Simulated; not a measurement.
Single-point calculation of MoS₂

System: MoS₂ (P-3m1, 3 atoms in the cell).
Method: DFT, HSE06, plane waves, PAW.

The structure was built on a prototype by a generator. The geometry comes from this level: r2scan-rvv10.

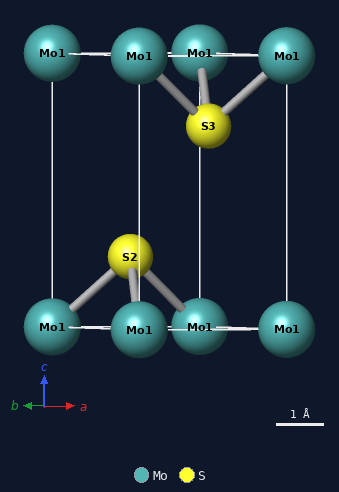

**Figure 1.** The structure (ball-and-stick view of the cell of the calculation, seen at an oblique angle; atoms are numbered from 1 in the order of the input). Near neighbours in the crystal (not all of them lie inside the picture): Mo has 6 S at 2.42 Å; S has 3 Mo at 2.42 Å.

Input file
```yaml
crystal:
  lattice:
    - [3.2202374489, 0.0, 0.0]
    - [-1.6101187245, 2.788807437, 0.0]
    - [0.0, 0.0, 5.945026834]
  atoms:
    - { symbol: Mo, position: [0.0, 0.0, 0.0] }
    - { symbol: S, position: [0.3333333333, 0.6666666667, 0.2600310814] }
    - { symbol: S, position: [0.6666666667, 0.3333333333, 0.7399689186] }
kpoints:
  mp_grid: { grid: [6, 6, 2] }
hamiltonian:
  xc: hse06
scf:
  occupations: { method: fermi_dirac, width: 0.02 }
  n_extra_bands: 4
  exx: { q_mesh: [5, 5, 5] }
output:
  forces: true
  stress: true
  eigenvalues: true
```

Run on 4 threads of Arm Neoverse V2, 64 GiB of memory available, shared host.

Command:
```bash
dft run input.yaml --threads 4 --pin off --max-ram 3686MiB --backend cpu --events-out ev --progress --plain --runs-dir out
```

What the program printed
```
Error: invalid value for `scf.exx.q_mesh`: must divide elementwise kpoints.mp_grid.grid
```

What the run reported

```tsv
quantity	value
outcome	refused by the program
space group (tolerance 0.01 Å)	P-3m1 (164)
```

Diagnosis

Some settings of this run were drawn to be unusual or wrong. The program refused the input: “invalid value for `scf.exx.q_mesh`: must divide elementwise kpoints.mp_grid.grid”

Run time: the run behind this (3 atoms in its input) lasted 0.63 s of wall time on 4 threads of Arm Neoverse V2. The machine was shared, so the time is rough. The program was a development build.
